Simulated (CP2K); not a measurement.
# Core excitations of fluoroallene at the C K edge

Fluoroallene (C₃H₃F) as a free molecule: its C 1s excitations, computed by linear-response time-dependent DFT in CP2K (PBE with 45 % exact exchange, aug-cc-pVDZ basis) at a relaxed geometry; the core level is corrected by the GW2X method. Each line is drawn as a Gaussian of 0.4 eV full width. Dashed lines mark the ionisation thresholds.

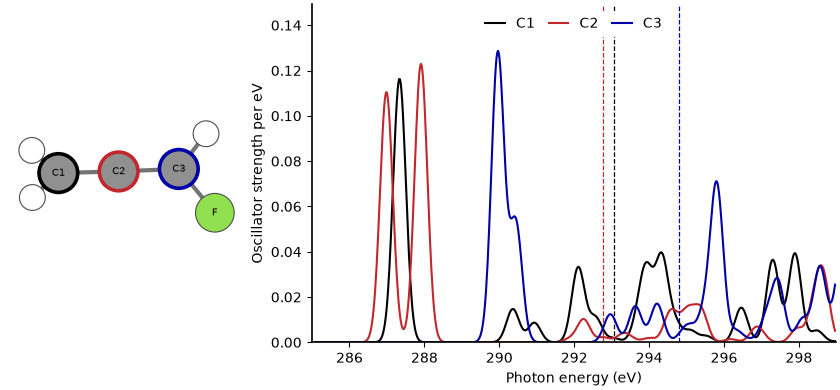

The first maxima lie at 287.0 eV for C2 (bonded to two C), 287.3 eV for C1 (bonded to C and two H) and 290.0 eV for C3 (bonded to C, F and H). The level of C3 is the deepest: its ionisation energy, 294.8 eV, exceeds that of C2 by 2.0 eV. C 1s lines computed in this way lie anywhere from about right to 2.5 eV too high, depending on the molecule; vibrations are left out. Lines above the threshold stand for a continuum and depend on the basis set.

Measured cost: 18 s on 2 threads of Arm Neoverse V2, shared host (CP2K, core-level spectrum, PBEh(45%), all-electron, C3H3F, 7 atoms, basis aug-cc-pVDZ).
